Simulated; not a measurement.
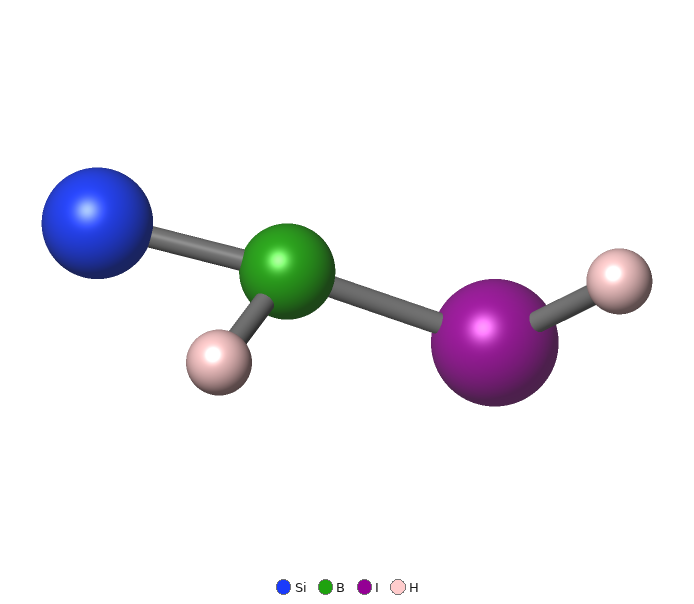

The picture shows a molecular structure as a ball-and-stick model.

Computed geometry: PBE0-D4/def2-TZVP optimisation. No frequency run is at hand to confirm it as a minimum.

**Give the formula.**

BH₂ISi, 5 atoms: 1 boron, 2 hydrogen, 1 iodine and 1 silicon.

**Count the bonded pairs by element.**

1 B–Si, 1 I–H, 1 B–I, 1 B–H. Sticks follow a distance rule.

The parts below concern this one geometry. Atoms keep their numbers from picture to picture.

**Geometry**

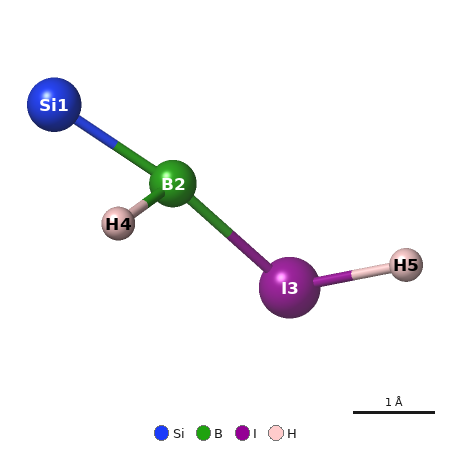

No frequency run is at hand to confirm it as a minimum.

Estimate the angles Si1–B2–I3, Si1–B2–H4, I3–B2–H4, B2–I3–H5.

| angle | degrees |
| --- | --- |
| Si1–B2–I3 | 163.9 |
| Si1–B2–H4 | 70.5 |
| I3–B2–H4 | 114.7 |
| B2–I3–H5 | 107.9 |

**Dipole moment**

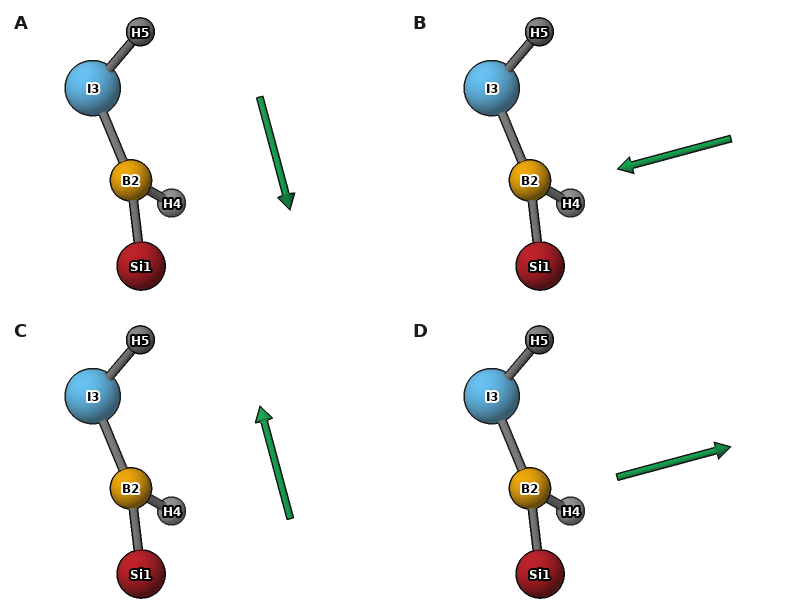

The same molecule four times, each with an arrow. No frequency run is at hand to confirm it as a minimum. Level of theory: RKS PBE0-D4/def2-TZVP, core potentials on I.

**Which arrow points along the dipole moment, from the negative to the positive end?**

C. The dipole moment is 4.30 D; it points from the side of Si1 to the side of H5 (the outermost atoms at the two ends).

**Charges**

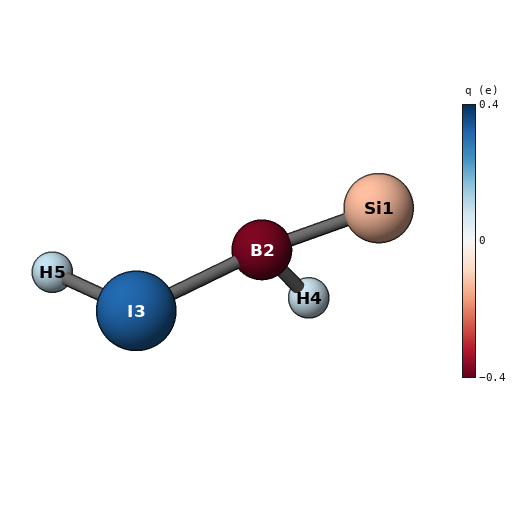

Atoms are coloured by their Mulliken charges. No frequency run is at hand to confirm it as a minimum. Level of theory: RKS PBE0-D4/def2-TZVP, core potentials on I.

**Which atom carries the highest charge (most positive or least negative)?**

I3 (0.32 e).

**And the lowest?**

B2 (−0.38 e).

Give the Mulliken charges atom by atom.

| atom | value (e) |
| --- | --- |
| Si1 | −0.13 |
| B2 | −0.38 |
| I3 | 0.32 |
| H4 | 0.09 |
| H5 | 0.10 |

**Electronic properties**

No frequency run is at hand to confirm it as a minimum. Method: RKS PBE0-D4/def2-TZVPP, core potentials on I.

Computed properties:

- HOMO energy (Kohn–Sham orbital): −5.51 eV
- LUMO energy (Kohn–Sham orbital): −2.07 eV
- HOMO–LUMO gap: 3.44 eV

Mulliken values depend strongly on the basis set and can even reverse the polarity of a bond.

Wall-clock times with 5 atoms in the input: PBE0-D4/def2-TZVPP, 1.4 s; PBE0-D4/def2-TZVP, 12 s. They ran on 2 threads of Intel Xeon Platinum 8488C. Launch command: `dft run in.yaml --threads 2 --pin off --events-out ev --progress --plain --max-ram 4352MiB`. The times give a sense of scale, and aren't a controlled comparison. The hosts were shared, and the program was a development build.
